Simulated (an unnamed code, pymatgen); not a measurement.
**An unknown phase: cell and symmetry from its lines**

Radiation: X-rays of λ = 0.4138 Å. One phase. It contains Mn and Ti. Its calculated density is 7.71 g/cm³.

Calculated pattern (pymatgen): kinematic powder X-ray diffraction, neutral independent atoms without anomalous dispersion, Lorentz-polarisation factor of an unpolarised beam without monochromator, isotropic B of 1.5 Å² (Mn) and 1.45 Å² (Ti). Listed are all lines between 1° and 25°, the first 10.

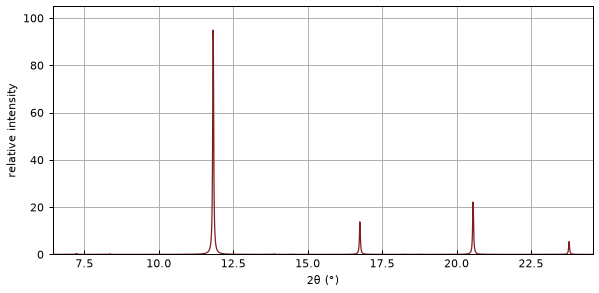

| 2θ (°) | I |
| --- | --- |
| 7.234 | 0.4 |
| 8.355 | 0.2 |
| 11.826 | 100.0 |
| 13.876 | 0.2 |
| 14.496 | 0.1 |
| 16.754 | 13.9 |
| 18.270 | 0.1 |
| 18.748 | 0.1 |
| 20.556 | 22.6 |
| 23.780 | 5.4 |

Find the lattice, the cell and the symmetry.

Take 1/d² = (2 sin θ/λ)² for each line. The values are whole multiples N of one number, 0.030988 Å⁻², so the metric is cubic with N = h² + k² + l².

```
2θ (°)  1/d² (Å⁻²)   N  hkl  a = d√N (Å)
 7.234     0.09297   3  111       5.6805
 8.355     0.12396   4  200       5.6804
11.826     0.24792   8  220       5.6806
13.876     0.34086  11  311       5.6808
14.496     0.37184  12  222       5.6809
16.754     0.49581  16  400       5.6807
18.270     0.58880  19  331       5.6806
18.748     0.61973  20  420       5.6808
20.556     0.74368  24  422       5.6808
23.780     0.99164  32  440       5.6806
```

Cell: a = 5.681 Å; volume 183.3 Å³.

All indices obey h, k, l all odd or all even, so the lattice is face-centred (F). The space group sets no further condition on zones or rows. Absences alone leave F23, Fm-3, F432, F-43m and Fm-3m; intensities must choose among them.

The cell's mass is ρV/1.6605 = 851 u, which 4 × TiMn3 (212.68 u each) matches.

Structure used (TiMn3, Fm-3m (no. 225)):

```
site  atom    x    y    z
  8c    Mn  1/4  1/4  3/4
  4b    Mn  1/2    0    0
  4a    Ti    0    0    0
```

A made-up structure: cell and coordinates come from a PBEsol relaxation of a made-up starting structure.

Measured cost of the runs behind these results (TiMn3), all on 4 threads of AMD EPYC 9R14 (Zen 4), shared host:

| program | run | level | atoms | k-mesh | cutoff | wall time |
| --- | --- | --- | --- | --- | --- | --- |
| pymatgen | X-ray powder pattern | – | – | – | – | 1.4 s |
| unnamed code | cell relaxation | PBEsol, spin-polarised | 4 | 8×8×8 | 420 eV | 12 s |

[Logs are printed without paths, hosts, clocks, repeated set-up lines and the standing remarks that a program may print on its own settings, such as how far it seeks lower states.]

[A formula made up here can match a known compound.]
